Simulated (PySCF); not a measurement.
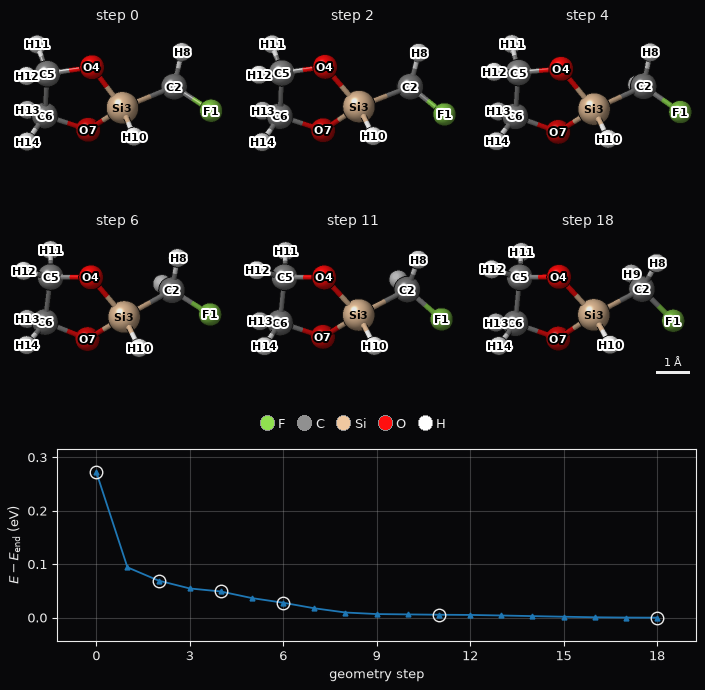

Frames of a relaxation of C3H7FO2Si, marked on the history of the run. Style: ball-and-stick. Shown at a tilt.

The start comes from GFN2-xTB. Its atoms were then displaced at random by about 0.01 Å.

Computed with PBE0-D3(BJ)/def2-SVP geometry optimisation, gas phase (PySCF 2.14.0, density-fitted response routines). 

**What happens along the run?**

The energy falls by 0.272 eV in 18 geometry steps. The largest move after the best rigid fit is that of H9, 0.77 Å. By element the largest moves are H 0.77 Å, F 0.69 Å, O 0.25 Å, C 0.17 Å, Si 0.12 Å. Near-neighbour distances that change, for instance: Si3–O7 1.611 → 1.675 Å, Si3–O4 1.621 → 1.677 Å, F1–C2 1.413 → 1.381 Å, C2–H9 1.075 → 1.104 Å. Bond angles that change, for instance: F1–C2–H8 105.2° → 109.2°, Si3–C2–H8 113.5° → 110.0°, Si3–C2–H9 113.7° → 111.0°. Among other motions, torsion angles change about C2–Si3 by about 30°. From step 0 to 2: F1 moves most (0.15 Å), energy −0.203 eV. From step 2 to 4: H11 moves most (0.16 Å), energy −0.020 eV. From step 4 to 6: H11 moves most (0.30 Å), energy −0.021 eV. From step 6 to 11: F and H atoms move most (0.19 Å), energy −0.022 eV. From step 11 to 18: F1 moves most (0.23 Å), energy −0.006 eV.

```csv
step,"E − E(0), eV"
0,0.0000
1,-0.1783
2,-0.2031
3,-0.2178
4,-0.2235
5,-0.2359
6,-0.2445
7,-0.2549
8,-0.2628
9,-0.2657
10,-0.2663
11,-0.2670
12,-0.2673
13,-0.2684
14,-0.2695
15,-0.2707
16,-0.2717
17,-0.2722
18,-0.2725
```

Run time: the PBE0-D3(BJ)/def2-SVP geometry optimisation behind this (14 atoms in its input) took 4.1 min of wall time on one thread of Arm Neoverse N1, with a peak memory of 0.54 GiB. The host was shared with other jobs.
